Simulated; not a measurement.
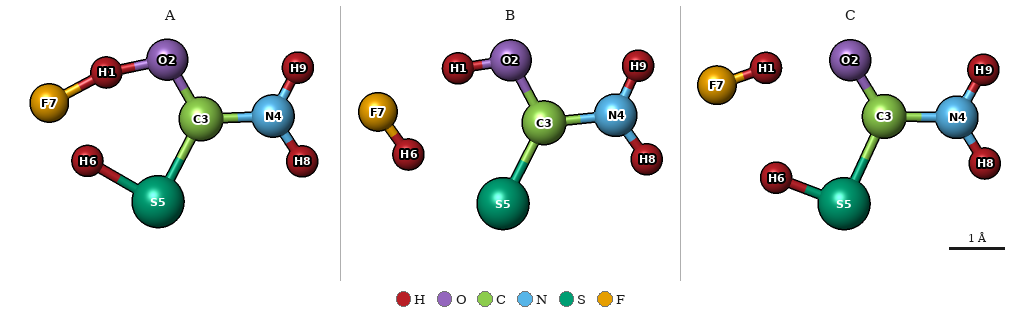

Three geometries of CH4FNOS: a saddle point and the two minima that it joins, in shuffled order. A ball-and-stick model, seen face on. Sticks join atoms that are closer than about 1.2 times the sum of their covalent radii (a little more with hydrogen).

Stationary points at PBE0-D4/def2-TZVP, single-point energies with CCSD(T)/CBS, PBE-QIDH, RPA@PBE, BLYP-D4, wB97M-V, PBE-D4 (def2-TZVPP where no basis is named). The energies are electronic, without zero-point or thermal terms, and both ends are the minima reached downhill from the saddle, with any fragments still in contact. CCSD(T)/CBS stands for a frozen-core estimate: MP2 correlation extrapolated from def2-TZVPP and def2-QZVPP, CCSD(T) minus MP2 from the smaller set.

Which frame is the transition state, what reaction does it lead through, and what barrier is to be expected?

Frame A is the saddle point. From B over the saddle to C, bonds form: H1–F7 (1.68 → 1.19 → 0.96 Å), S5–H6 (1.98 → 1.51 → 1.35 Å). Bonds break: H1–O2 (0.98 → 1.15 → 1.56 Å), H6–F7 (0.97 → 1.29 → 2.04 Å). The saddle has one imaginary mode, 1109i cm⁻¹. With CCSD(T)/CBS the barrier is 10.6 kcal/mol from B and 11.3 kcal/mol from C, and C lies 0.6 kcal/mol below B.

| level | barrier from B (kcal/mol) | barrier from C (kcal/mol) | C less B (kcal/mol) |
| --- | --- | --- | --- |
| CCSD(T)/CBS | 10.6 | 11.3 | −0.6 |
| PBE-QIDH | 9.5 | 9.2 | 0.3 |
| RPA@PBE | 9.2 | 10.7 | −1.6 |
| BLYP-D4 | 6.1 | 7.5 | −1.4 |
| wB97M-V | 10.0 | 9.8 | 0.1 |
| PBE-D4 | 4.6 | 4.4 | 0.2 |

Against CCSD(T)/CBS, wB97M-V comes closest on the barrier from B (−0.7 kcal/mol) and PBE-D4 misses most (−6.0 kcal/mol).

Time and hardware: 18 of the runs behind this (inputs of 9 atoms) took 1.5 to 92 s of wall time each (median 4.1 s), on 4 threads (processor not recorded). For example: PBE-D4/def2-TZVPP (3 runs), 1.5 to 1.8 s each; BLYP-D4/def2-TZVPP (3 runs), 1.6 to 1.7 s each; wB97M-V/def2-TZVPP (3 runs), 6 to 6.5 s each; PBE0-D4/def2-TZVP vibrational analysis (3 runs), 90 to 92 s each. This isn't a like-for-like benchmark. The program was a development build.
